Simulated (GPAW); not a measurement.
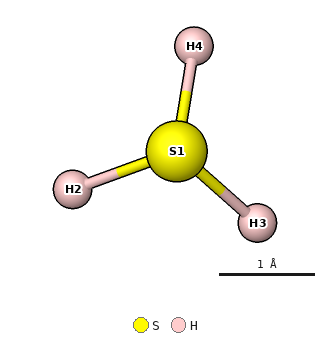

Figure 1. The structure (ball-and-stick view, seen at a tilt; atoms are numbered from 1 in the order of the input). Bond lengths as drawn: H–S 1.36 Å.

Run report: H3S (charge +1), convergence calculation

H3S (sulfonium), charge +1, SMILES [SH3+], computed with RPBE/szp(dzp), RKS, scalar-relativistic datasets (GPAW 26.7.0).

The geometry comes from this level: GFN2-xTB.

The input (mol.py)
```python
import numpy as np
from ase.io import read
from ase.units import Debye
from gpaw import GPAW

# Atomic positions
atoms = read('mol.xyz')

energies, dipoles, levels = [], [], []
for vacuum in [2.0, 2.5, 3.0, 3.5, 4.0, 5.0]:
    atoms.center(vacuum=vacuum)
    dft = GPAW(mode='lcao',
               basis='szp(dzp)',
               h=0.18,
               xc='RPBE',
               charge=1,
               occupations={'name': 'fermi-dirac', 'width': 0.01},
               maxiter=120,
               txt=None)
    atoms.calc = dft
    energies.append(atoms.get_potential_energy())
    dipoles.append(np.linalg.norm(atoms.get_dipole_moment()) / Debye)
    levels.append(dft.get_homo_lumo())
    print(f'vacuum = {vacuum}: E = {energies[-1]:.4f} eV, dipole = {dipoles[-1]:.3f} D, HOMO = {levels[-1][0]:.3f} eV, {dft.get_number_of_iterations()} iterations')
    settled = len(levels) > 1 and abs(levels[-1][0] - levels[-2][0]) < 0.02
    if settled:
        print(f'HOMO settled to 0.02 eV at vacuum = {vacuum}')
        break
else:
    print('Not settled within the values tried')
```

File mol.xyz
```
4

S      0.301620    -0.100910    -0.445950
H      0.848020     0.280920     0.734350
H     -0.494150    -1.037930     0.125030
H     -0.655500     0.857920    -0.413440
```

Command:
```bash
OMP_NUM_THREADS=1 python mol.py
```

Log
```
vacuum = 2.0: E = -2.2118 eV, dipole = 22.469 D, HOMO = -18.129 eV, 8 iterations
vacuum = 2.5: E = -2.3273 eV, dipole = 26.678 D, HOMO = -18.235 eV, 8 iterations
vacuum = 3.0: E = -2.3157 eV, dipole = 30.838 D, HOMO = -18.245 eV, 8 iterations
HOMO settled to 0.02 eV at vacuum = 3.0
```

Key numbers

- outcome: converged
- hardware: 1 thread of AMD EPYC (Zen 3), 176 GiB of memory available, shared host
- wall time: 15 s
- peak memory: 0.31 GiB
